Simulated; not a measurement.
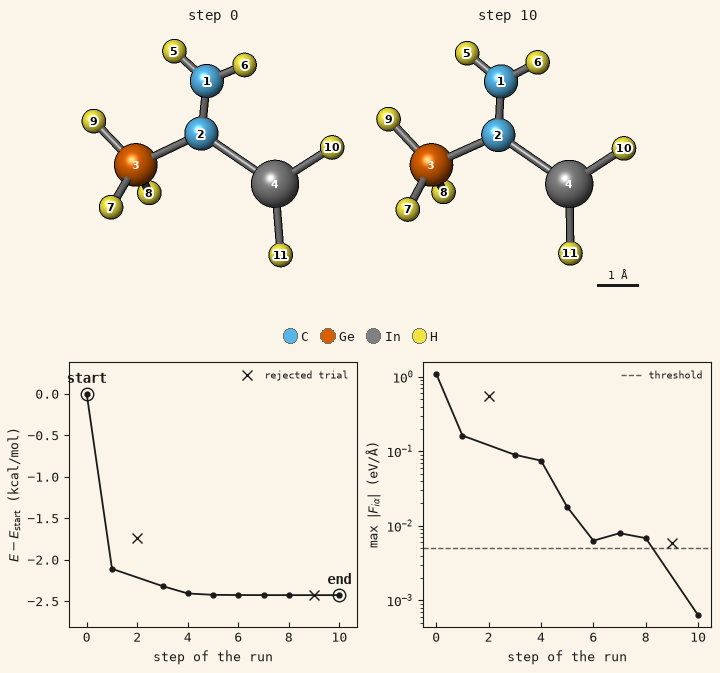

First and last geometry of a relaxation of C$_{2}$H$_{7}$GeIn, with the history of the run. The picture is a ball-and-stick view, seen at a tilt.

The start comes from GFN2-xTB.

Computed with an electronic-structure code, RKS PBE0-D4/def2-TZVP.

Input file:
```yaml
crystal:
  periodic: [false, false, false]
  atoms:
    - {symbol: C, position_ang: [-0.708570, 1.473730, -0.049140]}
    - {symbol: C, position_ang: [-0.121280, 0.287600, -0.012980]}
    - {symbol: Ge, position_ang: [0.745290, -0.445290, 1.562960]}
    - {symbol: In, position_ang: [-0.240480, -0.847240, -1.911400]}
    - {symbol: H, position_ang: [-0.741710, 2.139400, 0.808200]}
    - {symbol: H, position_ang: [-1.191290, 1.845570, -0.954270]}
    - {symbol: H, position_ang: [2.204750, -0.679240, 1.315990]}
    - {symbol: H, position_ang: [0.139880, -1.770260, 1.920290]}
    - {symbol: H, position_ang: [0.596340, 0.487830, 2.730470]}
    - {symbol: H, position_ang: [-1.177230, -0.083570, -3.179950]}
    - {symbol: H, position_ang: [0.494300, -2.408540, -2.230160]}
basis:
  gaussian: {orbitals: def2-TZVP}
hamiltonian: {xc: pbe0, dispersion: d4}
relax: {f_tol: 0.005, max_steps: 150}
```

Launched with:
```bash
dft run in.yaml --threads 4 --pin off --events-out ev --progress --plain --max-ram 10444MiB
```

What do the curves and the structures tell?

Answer. It converged. The largest move after the best rigid fit is that of H11, 0.14 Å. Largest moves by element: H 0.14 Å, C 0.08 Å, Ge 0.05 Å, In 0.02 Å. Near-neighbour distances that change, for instance: C2–In4 2.215 → 2.149 Å, Ge3–H7 1.499 → 1.541 Å, In4–H11 1.755 → 1.723 Å, In4–H10 1.752 → 1.728 Å. Bond angles that change, for instance: H10–In4–H11 118.7° → 123.4°, C2–In4–H11 126.1° → 121.6°, C1–C2–Ge3 123.9° → 119.5°. The energy falls by 2.43 kcal/mol in 8 accepted moves (10 points after the start). Largest force component: 1.1 eV/Å at the start, 0.00063 eV/Å at the end. The line search rejected the trial steps at points 2, 9 of the run, counted from 0. Cost: 42 s on 4 threads of AMD EPYC 7B13, with other jobs on the host.
